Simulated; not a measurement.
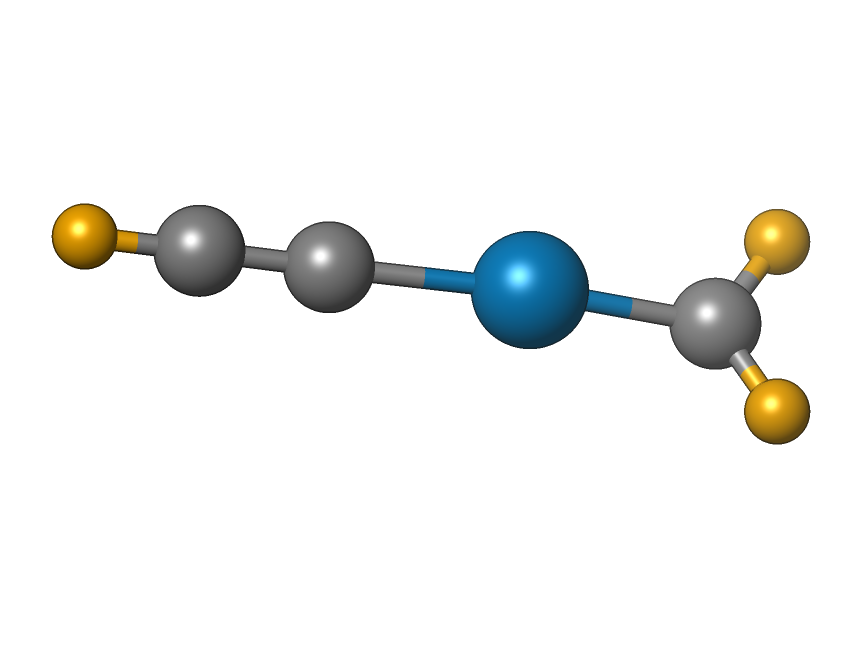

A ball-and-stick model of a molecule. Colours: carbon grey, gallium blue, hydrogen orange.

The computed structure is the end point of a PBE0-D4/def2-TZVP optimisation. No frequency run is at hand to confirm it as a minimum.

Question: Give the formula.

Answer: C3H3Ga, 7 atoms: 3 carbon, 3 hydrogen and 1 gallium.

Question: How many bonds of each kind are drawn?

Answer: 3 C–H, 2 C–Ga, 1 C–C. Sticks follow a distance rule.

The parts below concern this one geometry. Atoms keep their numbers from picture to picture.

### Electronic properties

No frequency run is at hand to confirm it as a minimum. Properties computed with RKS PBE0-D4/def2-TZVPP.

Question: Estimate the HOMO energy (Kohn–Sham orbital).

Answer: −5.54 eV.

Question: Give the HOMO–LUMO gap at this level.

Answer: 3.71 eV.

Question: Give the dispersion correction at this level.

Answer: −10.2 kJ/mol.

### Dipole moment

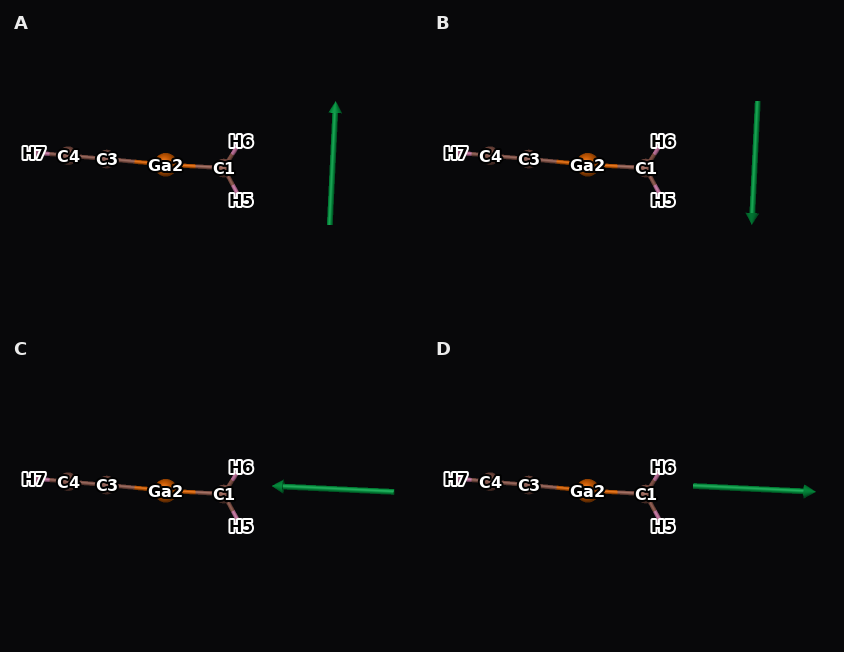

The same molecule four times, each with an arrow. No frequency run is at hand to confirm it as a minimum. Level of theory: RKS PBE0-D4/def2-TZVP.

Question: Which arrow points along the dipole moment, from the negative to the positive end?

Answer: C. The dipole moment is 2.58 D; it points from the side of H5, H6 to the side of H7 (the outermost atoms at the two ends).

### Charges

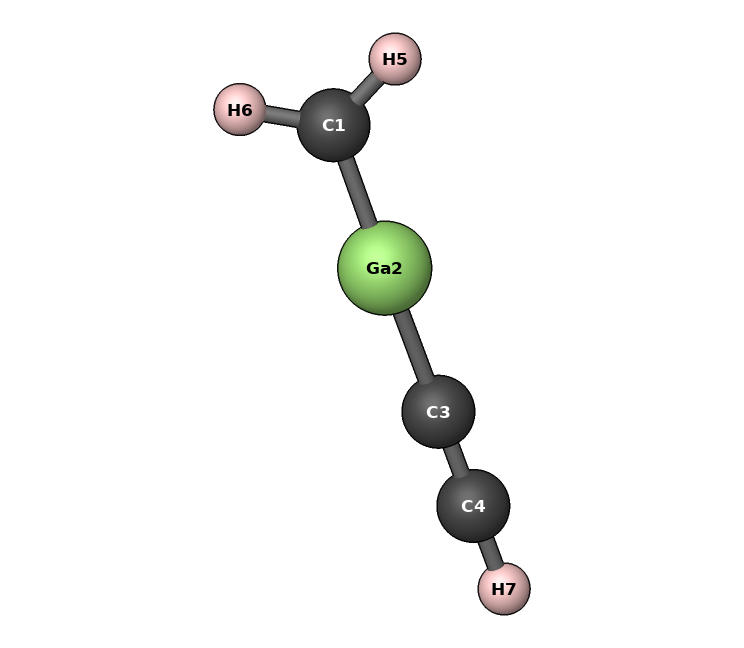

The questions are on Mulliken charges. No frequency run is at hand to confirm it as a minimum. Level of theory: RKS PBE0-D4/def2-TZVP.

Question: Which atom carries the highest charge (most positive or least negative)?

Answer: Ga2 (0.27 e).

Question: And the lowest?

Answer: C1 (−0.49 e).

Give the Mulliken charges atom by atom.

```
atom  value (e)
  C1      −0.49
 Ga2       0.27
  C3      −0.17
  C4      −0.10
  H5       0.15
  H6       0.15
  H7       0.19
```

Mulliken values depend strongly on the basis set and can even reverse the polarity of a bond.

Wall time of the runs with 7 atoms in the input: PBE0-D4/def2-TZVPP, 3.9 s; PBE0-D4/def2-TZVP, 39 s. They ran on 2 threads of Intel Xeon Platinum 8259CL. Launch command: `dft run in.yaml --threads 2 --pin off --events-out ev --progress --plain --max-ram 4352MiB`. This isn't a like-for-like benchmark. The hosts were shared with other jobs. The program was a development build.
